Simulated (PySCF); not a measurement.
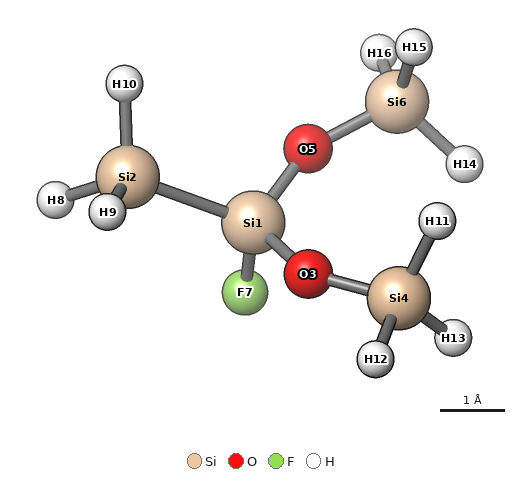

Figure 1. The input geometry (ball-and-stick view, seen at a tilt; atoms are numbered from 1 in the order of the input). Bond lengths as drawn: F–Si 1.63 Å, H–Si 1.45 to 1.49 Å, O–Si 1.58 to 1.65 Å and Si–Si 2.27 Å.

**Si4H9O2F: geometry relaxation (part 1 of 2)**

Si4H9O2F, computed with PBE0-D3(BJ)/def2-SVP geometry optimisation, gas phase (PySCF 2.14.0).

**What the program printed**
```
step   0  E = -1412.56902188  max force = 0.047795
step   1  E = -1412.58596691  max force = 0.005524
step   2  E = -1412.58625763  max force = 0.001856
step   3  E = -1412.58638319  max force = 0.001009
step   4  E = -1412.58650730  max force = 0.002443
step   5  E = -1412.58660759  max force = 0.002775
step   6  E = -1412.58671292  max force = 0.002049
step   7  E = -1412.58692718  max force = 0.002041
step   8  E = -1412.58711529  max force = 0.003819
step   9  E = -1412.58733448  max force = 0.007728
step  10  E = -1412.58768475  max force = 0.004471
step  11  E = -1412.58800894  max force = 0.001797
step  12  E = -1412.58808616  max force = 0.000801
step  13  E = -1412.58812769  max force = 0.000791
step  14  E = -1412.58817322  max force = 0.000979
step  15  E = -1412.58818787  max force = 0.000998
step  16  E = -1412.58822764  max force = 0.001252
step  17  E = -1412.58826683  max force = 0.001421
step  18  E = -1412.58830510  max force = 0.001428
step  19  E = -1412.58832903  max force = 0.000749
step  20  E = -1412.58833571  max force = 0.000317
optimisation converged
```

**Trajectory as extended XYZ (Å, eV, eV/Å), 21 frames, from step=0 to step=20**
```
16
Properties=species:S:1:pos:R:3:forces:R:3 step=0 energy=-38437.96093
Si    0.4088    0.8588    0.1779   -1.1828   1.4499  -1.1967
Si    0.4424    1.4582    2.3694    0.2527   0.5136   0.8419
O    -1.1471    0.6741   -0.3479    2.4577   1.1787   1.9950
Si   -2.1505   -0.0814   -1.3138   -2.1615  -0.5683  -0.4738
O     1.2692   -0.4393   -0.1292    0.3711   0.3341   0.7992
Si    1.4963   -1.8451   -0.8788    0.3513  -1.1310  -0.0031
F     1.0026    1.9759   -0.8459    0.0589   0.1700   0.4068
H     1.3276    2.6328    2.5970    0.1302   0.1199  -0.1244
H    -0.8773    1.8234    2.9194   -0.4195   0.0564  -0.1029
H     0.9621    0.3857    3.2403    0.1515  -0.4121   0.0345
H    -2.2689   -1.4776   -0.8525   -0.0875  -0.4637  -0.1196
H    -3.4079    0.6659   -1.0633   -0.4218  -0.2101  -0.3116
H    -1.7602    0.0052   -2.7076    0.2344  -0.0760  -0.8326
H     0.9591   -1.7829   -2.2327   -0.1775  -0.0852  -0.6746
H     0.7828   -2.8660   -0.0860   -0.0590  -0.4167   0.0062
H     2.9497   -1.9992   -0.8242    0.5018  -0.4594  -0.2442
16
Properties=species:S:1:pos:R:3:forces:R:3 step=1 energy=-38438.42203
Si    0.4053    0.9090    0.1755   -0.1444   0.1337  -0.2840
Si    0.4670    1.5144    2.4079    0.0845   0.0968   0.2601
O    -1.1450    0.7106   -0.3231    0.1450   0.0370   0.1842
Si   -2.2423   -0.0479   -1.3013   -0.2405  -0.0462  -0.0040
O     1.2874   -0.4335   -0.1125    0.0946  -0.1529   0.0398
Si    1.5583   -1.8964   -0.8533   -0.0402   0.1004   0.0736
F     1.0293    2.0900   -0.7412    0.0507   0.0378   0.0153
H     1.3681    2.6896    2.6060    0.0105   0.0014  -0.0305
H    -0.8973    1.8700    2.8960   -0.0470   0.0000  -0.0265
H     0.9926    0.3802    3.2236   -0.0129  -0.0583   0.0074
H    -2.3440   -1.4853   -0.9117    0.0117  -0.0309  -0.0159
H    -3.5664    0.6106   -1.1163    0.0155  -0.0190  -0.0013
H    -1.8302    0.0507   -2.7249    0.0465  -0.0075  -0.1225
H     1.0346   -1.8496   -2.2456   -0.0160  -0.0316  -0.0979
H     0.8495   -2.9691   -0.0997    0.0058  -0.0314   0.0162
H     3.0218   -2.1548   -0.8571    0.0362  -0.0294  -0.0140
16
Properties=species:S:1:pos:R:3:forces:R:3 step=2 energy=-38438.42994
Si    0.4053    0.9199    0.1694   -0.0890   0.0874  -0.0954
Si    0.4745    1.5194    2.4178    0.0374   0.0251   0.0893
O    -1.1465    0.7132   -0.3224    0.0745   0.0219   0.0940
Si   -2.2431   -0.0477   -1.3073   -0.0739  -0.0458  -0.0698
O     1.2864   -0.4279   -0.1146    0.0627  -0.0930  -0.0024
Si    1.5490   -1.8963   -0.8473   -0.0248   0.0403   0.0209
F     1.0360    2.1032   -0.7413    0.0043  -0.0089   0.0157
H     1.3851    2.6876    2.6150    0.0036  -0.0096  -0.0116
H    -0.8941    1.8813    2.8954   -0.0037   0.0024  -0.0176
H     0.9850    0.3704    3.2269   -0.0222  -0.0087  -0.0129
H    -2.3122   -1.4964   -0.9479    0.0097   0.0006  -0.0073
H    -3.5779    0.5796   -1.1021    0.0086   0.0001   0.0090
H    -1.8383    0.0816   -2.7378    0.0033  -0.0002   0.0003
H     1.0075   -1.8755   -2.2390    0.0019  -0.0053  -0.0028
H     0.8579   -2.9667   -0.0710    0.0061  -0.0020   0.0016
H     3.0141   -2.1573   -0.8715    0.0013  -0.0041  -0.0109
16
Properties=species:S:1:pos:R:3:forces:R:3 step=3 energy=-38438.43336
Si    0.4043    0.9279    0.1672   -0.0159   0.0134   0.0294
Si    0.4819    1.5241    2.4244   -0.0055  -0.0112  -0.0388
O    -1.1472    0.7120   -0.3188   -0.0078   0.0017   0.0203
Si   -2.2365   -0.0482   -1.3185    0.0290  -0.0123  -0.0519
O     1.2858   -0.4236   -0.1141    0.0339  -0.0134  -0.0061
Si    1.5346   -1.8983   -0.8366   -0.0108   0.0008  -0.0016
F     1.0379    2.1111   -0.7412   -0.0138  -0.0146  -0.0018
H     1.4071    2.6800    2.6213    0.0073  -0.0092   0.0052
H    -0.8871    1.9002    2.8909    0.0103   0.0115  -0.0012
H     0.9698    0.3611    3.2270   -0.0140   0.0034  -0.0048
H    -2.2593   -1.5096   -1.0076    0.0042   0.0059   0.0014
H    -3.5837    0.5362   -1.0779   -0.0021   0.0037   0.0096
H    -1.8479    0.1369   -2.7489   -0.0115   0.0042   0.0299
H     0.9537   -1.9020   -2.2138    0.0002   0.0053   0.0174
H     0.8755   -2.9644   -0.0268    0.0029   0.0046  -0.0016
H     2.9998   -2.1549   -0.9043   -0.0063   0.0061  -0.0054
16
Properties=species:S:1:pos:R:3:forces:R:3 step=4 energy=-38438.43674
Si    0.4022    0.9340    0.1684    0.0625  -0.0667   0.1080
Si    0.4908    1.5302    2.4298   -0.0456  -0.0337  -0.1256
O    -1.1485    0.7062   -0.3108   -0.0854  -0.0203  -0.0430
Si   -2.2223   -0.0470   -1.3380    0.1015   0.0275  -0.0086
O     1.2864   -0.4197   -0.1114    0.0022   0.0743   0.0075
Si    1.5125   -1.9039   -0.8185    0.0010  -0.0404  -0.0282
F     1.0348    2.1152   -0.7424   -0.0227  -0.0059  -0.0197
H     1.4426    2.6636    2.6273    0.0122  -0.0096   0.0173
H    -0.8735    1.9366    2.8847    0.0200   0.0197   0.0126
H     0.9425    0.3505    3.2286   -0.0046   0.0106   0.0052
H    -2.1699   -1.5232   -1.1128   -0.0049   0.0069   0.0076
H    -3.5881    0.4615   -1.0392   -0.0093   0.0014   0.0054
H    -1.8666    0.2377   -2.7608   -0.0181   0.0048   0.0374
H     0.8574   -1.9426   -2.1623    0.0008   0.0110   0.0261
H     0.9141   -2.9629    0.0461    0.0000   0.0082  -0.0033
H     2.9745   -2.1479   -0.9665   -0.0095   0.0122   0.0013
16
Properties=species:S:1:pos:R:3:forces:R:3 step=5 energy=-38438.43947
Si    0.3993    0.9341    0.1720    0.1148  -0.1127   0.1169
Si    0.4992    1.5360    2.4311   -0.0654  -0.0356  -0.1427
O    -1.1518    0.6946   -0.2984   -0.1151  -0.0407  -0.0759
Si   -2.2064   -0.0422   -1.3603    0.1137   0.0525   0.0413
O     1.2898   -0.4180   -0.1075   -0.0301   0.1349   0.0286
Si    1.4906   -1.9130   -0.7967    0.0135  -0.0673  -0.0524
F     1.0253    2.1123   -0.7467   -0.0256   0.0078  -0.0285
H     1.4903    2.6346    2.6297    0.0171  -0.0103   0.0201
H    -0.8525    1.9921    2.8762    0.0216   0.0235   0.0171
H     0.9013    0.3408    3.2326    0.0012   0.0098   0.0127
H    -2.0649   -1.5252   -1.2475   -0.0168   0.0062   0.0102
H    -3.5892    0.3649   -0.9930   -0.0122  -0.0009  -0.0017
H    -1.9012    0.3690   -2.7628   -0.0141   0.0026   0.0252
H     0.7436   -1.9909   -2.0899    0.0080   0.0100   0.0228
H     0.9736   -2.9628    0.1292   -0.0038   0.0082  -0.0020
H     2.9418   -2.1380   -1.0458   -0.0066   0.0120   0.0082
16
Properties=species:S:1:pos:R:3:forces:R:3 step=6 energy=-38438.44233
Si    0.3977    0.9258    0.1734    0.0900  -0.0766   0.0519
Si    0.4992    1.5359    2.4248   -0.0422  -0.0155  -0.0726
O    -1.1560    0.6877   -0.2921   -0.0622  -0.0538  -0.0479
Si   -2.2105   -0.0368   -1.3606    0.0571   0.0489   0.0509
O     1.2937   -0.4216   -0.1057   -0.0429   0.1054   0.0315
Si    1.4963   -1.9178   -0.7932    0.0198  -0.0473  -0.0387
F     1.0175    2.1017   -0.7525   -0.0212   0.0158  -0.0230
H     1.5133    2.6134    2.6242    0.0175  -0.0104   0.0119
H    -0.8412    2.0246    2.8685    0.0122   0.0206   0.0083
H     0.8757    0.3385    3.2351   -0.0027   0.0015   0.0120
H    -2.0562   -1.5201   -1.2807   -0.0095  -0.0012   0.0060
H    -3.5943    0.3479   -0.9713   -0.0076  -0.0025  -0.0055
H    -1.9245    0.4104   -2.7546   -0.0038   0.0018   0.0017
H     0.7353   -2.0021   -2.0765    0.0009   0.0044   0.0059
H     0.9966   -2.9679    0.1414   -0.0041   0.0040   0.0001
H     2.9461   -2.1313   -1.0579   -0.0012   0.0049   0.0075
16
Properties=species:S:1:pos:R:3:forces:R:3 step=7 energy=-38438.44816
Si    0.3935    0.9012    0.1750    0.0033   0.0507  -0.1050
Si    0.5014    1.5389    2.4058    0.0320   0.0318   0.1037
O    -1.1679    0.6621   -0.2703    0.0650  -0.0778   0.0303
Si   -2.2290   -0.0236   -1.3522   -0.0741   0.0156   0.0397
O     1.3042   -0.4325   -0.1023   -0.0445  -0.0154   0.0235
Si    1.5172   -1.9303   -0.7887    0.0226   0.0207   0.0004
F     0.9900    2.0708   -0.7754   -0.0134   0.0203   0.0034
H     1.5978    2.5329    2.6099    0.0137  -0.0126  -0.0088
H    -0.7937    2.1454    2.8356   -0.0080   0.0121  -0.0183
H     0.7784    0.3348    3.2464   -0.0197  -0.0123   0.0012
H    -2.0358   -1.5038   -1.3725    0.0068  -0.0102  -0.0067
H    -3.6125    0.2895   -0.8987    0.0060   0.0001  -0.0092
H    -2.0041    0.5271   -2.7177    0.0130   0.0010  -0.0379
H     0.7327   -2.0267   -2.0544   -0.0083  -0.0077  -0.0231
H     1.0514   -2.9821    0.1602   -0.0027  -0.0060   0.0030
H     2.9653   -2.1154   -1.0787    0.0082  -0.0103   0.0039
16
Properties=species:S:1:pos:R:3:forces:R:3 step=8 energy=-38438.45328
Si    0.3891    0.8791    0.1735   -0.0665   0.1422  -0.1812
Si    0.5098    1.5466    2.3876    0.0848   0.0526   0.1964
O    -1.1794    0.6291   -0.2453    0.1498  -0.0899   0.0745
Si   -2.2517   -0.0131   -1.3395   -0.1495  -0.0147   0.0250
O     1.3137   -0.4426   -0.1003   -0.0350  -0.1100   0.0131
Si    1.5376   -1.9419   -0.7846    0.0229   0.0707   0.0259
F     0.9582    2.0420   -0.8031   -0.0092   0.0186   0.0213
H     1.6983    2.4267    2.6024    0.0084  -0.0132  -0.0207
H    -0.7209    2.2913    2.7872   -0.0199   0.0084  -0.0346
H     0.6529    0.3401    3.2581   -0.0327  -0.0176  -0.0079
H    -2.0056   -1.4782   -1.4847    0.0154  -0.0101  -0.0157
H    -3.6288    0.2028   -0.8137    0.0125   0.0049  -0.0100
H    -2.1046    0.6559   -2.6611    0.0192   0.0047  -0.0554
H     0.7340   -2.0525   -2.0357   -0.0116  -0.0153  -0.0365
H     1.1027   -2.9945    0.1772   -0.0020  -0.0117   0.0042
H     2.9837   -2.1024   -1.0957    0.0133  -0.0195   0.0016
16
Properties=species:S:1:pos:R:3:forces:R:3 step=9 energy=-38438.45924
Si    0.3792    0.8063    0.1567   -0.2537   0.3384  -0.3181
Si    0.5444    1.5729    2.3194    0.2043   0.0581   0.3974
O    -1.2065    0.5081   -0.1691    0.3677  -0.1023   0.1585
Si   -2.3434    0.0294   -1.2752   -0.2822  -0.0997  -0.0175
O     1.3477   -0.4793   -0.0996   -0.0035  -0.3544  -0.0140
Si    1.6167   -1.9797   -0.7780    0.0173   0.1955   0.0934
F     0.8557    1.9412   -0.9021    0.0081   0.0227   0.0455
H     1.9495    1.9856    2.6237   -0.0083   0.0042  -0.0470
H    -0.3554    2.7359    2.5717   -0.0535   0.0036  -0.0652
H     0.1890    0.4683    3.2628   -0.0556  -0.0151  -0.0356
H    -1.9613   -1.2871   -1.8653    0.0356   0.0016  -0.0420
H    -3.6435   -0.1259   -0.5618    0.0218   0.0177  -0.0083
H    -2.4828    1.0526   -2.3449    0.0153   0.0292  -0.0816
H     0.7779   -2.1370   -1.9976   -0.0323  -0.0329  -0.0629
H     1.2631   -3.0345    0.2129   -0.0012  -0.0265   0.0047
H     3.0584   -2.0683   -1.1315    0.0203  -0.0400  -0.0075
16
Properties=species:S:1:pos:R:3:forces:R:3 step=10 energy=-38438.46878
Si    0.3829    0.8313    0.1593   -0.1547   0.2299  -0.1860
Si    0.5459    1.5734    2.3418    0.1302   0.0384   0.2277
O    -1.1964    0.5301   -0.1832    0.2179  -0.0751   0.0899
Si   -2.3194    0.0112   -1.2899   -0.1829  -0.0578  -0.0098
O     1.3362   -0.4689   -0.0999    0.0039  -0.2275  -0.0109
Si    1.5886   -1.9692   -0.7796    0.0057   0.1286   0.0535
F     0.8768    1.9748   -0.8813    0.0028   0.0031   0.0402
H     1.9235    2.0824    2.6214   -0.0050  -0.0031  -0.0297
H    -0.4355    2.6638    2.6174   -0.0285   0.0025  -0.0430
H     0.2782    0.4302    3.2674   -0.0388  -0.0108  -0.0227
H    -1.9422   -1.3400   -1.8012    0.0177   0.0042  -0.0222
H    -3.6378   -0.0808   -0.6012    0.0158   0.0131  -0.0040
H    -2.4111    0.9741   -2.4215    0.0133   0.0144  -0.0490
H     0.7600   -2.1133   -2.0103   -0.0091  -0.0202  -0.0350
H     1.2070   -3.0234    0.2026   -0.0010  -0.0155   0.0031
H     3.0322   -2.0872   -1.1195    0.0128  -0.0243  -0.0021
16
Properties=species:S:1:pos:R:3:forces:R:3 step=11 energy=-38438.47760
Si    0.3864    0.8359    0.1504   -0.0573   0.0885  -0.0104
Si    0.5690    1.5847    2.3402    0.0353   0.0064   0.0317
O    -1.1886    0.5068   -0.1744    0.0569  -0.0368  -0.0064
Si   -2.3353    0.0065   -1.2709   -0.0494  -0.0066  -0.0073
O     1.3332   -0.4746   -0.1012    0.0192  -0.0924  -0.0177
Si    1.5877   -1.9712   -0.7831   -0.0079   0.0559   0.0192
F     0.8687    1.9775   -0.8969   -0.0009  -0.0178   0.0177
H     1.9710    2.0044    2.6391   -0.0012  -0.0009  -0.0082
H    -0.3514    2.7383    2.5696   -0.0025   0.0019  -0.0084
H     0.1926    0.4673    3.2590   -0.0114  -0.0001  -0.0063
H    -1.9292   -1.3021   -1.8658    0.0008   0.0062   0.0011
H    -3.6261   -0.1580   -0.5467    0.0054   0.0069   0.0030
H    -2.4890    1.0187   -2.3549    0.0055   0.0013  -0.0039
H     0.7888   -2.1074   -2.0368    0.0080  -0.0034  -0.0043
H     1.1729   -3.0289    0.1831   -0.0024  -0.0030  -0.0005
H     3.0381   -2.1093   -1.0885    0.0019  -0.0060   0.0007
```

Cost: the PBE0-D3(BJ)/def2-SVP geometry optimisation behind this (16 atoms in its input) took 11 min of wall time on one thread of Arm Neoverse N1, with a peak memory of 0.81 GiB. The host was shared, so the time is rough.
